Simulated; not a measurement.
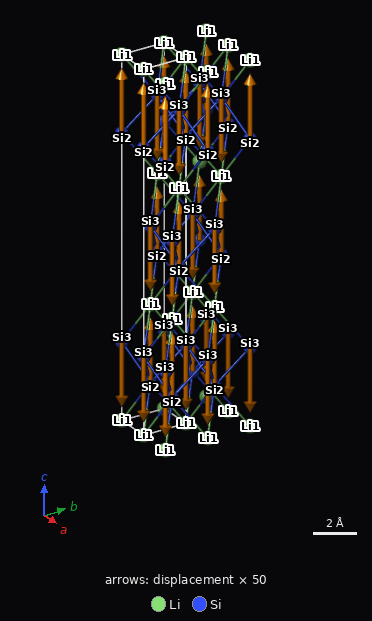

A relaxation of solid LiSi₂ (built on the cadmium chloride_166 type). The starting structure is drawn; orange arrows show the displacements (the part carried along by the change of the cell is left out), 50 times their true length.

The picture is a ball-and-stick view of the conventional cell (3 times the calculation's cell), repeated 2 × 2 × 1 with one cell outlined, seen slightly off an axis. Lengths and directions refer to the drawn axes.

Case: cadmium chloride type (R-3m, No. 166).

The calculation used an electronic-structure code, DFT PBE, scalar-relativistic, plane waves, PAW. (plane-wave cutoff 420 eV; k-point mesh 18 × 18 × 18; occupations gaussian; smearing width 0.1 eV; no spin polarisation; cell and atoms relaxed; force threshold 0.01 eV/Å; at most 80 steps)

### Which element moves most?

Silicon: up to 0.064 Å, against 0.000 Å for lithium.

### What happened in the run?

The largest moves relative to the cell, 0.064 Å, are those of Si2 and Si3. Si2 goes along +c. Li stays in place. The volume changes by +9.1 %, with a = b 3.062 → 3.228 Å (+5.4 %), c 17.704 → 17.381 Å (−1.8 %). Among the contacts that change: Li1–Si2 2.741 → 2.822 Å, Si2–Si3 2.462 → 2.426 Å. Among the angles between lasting bonds that change: Si2–Si3–Si2 76.9° → 83.4°, Li1–Si3–Si2 93.9° → 88.5°, Li1–Si3–Si2 139.8° → 137.3°. The space group stays R-3m (No. 166). The energy falls by 18.9 meV per atom in 6 accepted moves (10 points after the start). The largest force component goes from 0.094 to 0.0065 eV/Å. The pressure goes from 0.90 to 0.01 GPa. The line search rejected the trial steps at points 2, 4, 8 of the run, counted from 0. At 1 point the geometry stayed and the basis and grid were re-selected for the new cell (energy shift of 0.3 meV per atom at most each time).

Cost: the PBE cell relaxation behind this (3 atoms in its input) needed 3.3 min of wall time on one thread of Arm Neoverse V1, with a peak memory of 0.58 GiB. Command: `dft run input.yaml --threads 1 --pin off --max-ram 2560MiB --backend cpu --events-out ev --progress --plain --runs-dir out`. The host was shared with other jobs. The program was a development build.
